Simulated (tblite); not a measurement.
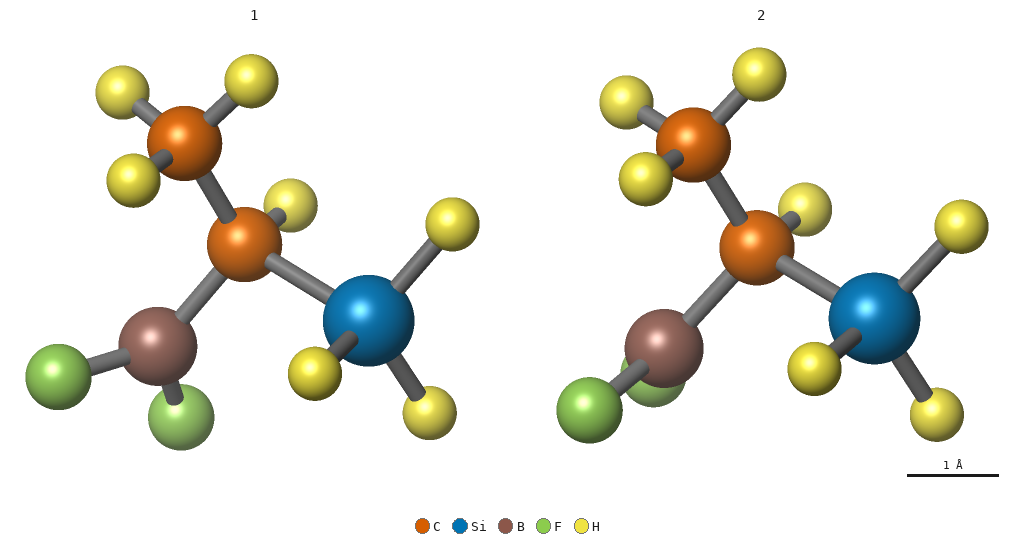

Two geometries of C$_{2}$H$_{7}$BF$_{2}$Si, drawn at one scale. One is the start of a relaxation, the other its converged end. The picture is a ball-and-stick view, seen at a tilt.

The calculation used tblite 0.8.0, GFN2-xTB geometry optimisation, gas phase. 

Which geometry has the lower energy?

Structure 1 is the relaxed one. After 51 geometry steps the energy has fallen by 63.8 kJ/mol. The atom that moves furthest after the best rigid fit is an F atom (0.73 Å). Largest moves by element: F 0.73 Å, H 0.17 Å, Si 0.09 Å, C 0.07 Å, B 0.03 Å. Near-neighbour distances that change, for instance: B–F 1.445 → 1.325 Å, B–C 1.595 → 1.554 Å, C–Si 1.890 → 1.929 Å, C–H 1.123 → 1.093 Å. Bond angles that change, for instance: F–B–F 120.6° → 113.2°, C–Si–H 109.4° → 105.8°, C–B–F 119.2° → 122.8°. Among other motions, groups turn about B–C by about 35°. The run took 0.28 s on 1 thread of Arm Neoverse V1 (shared host).
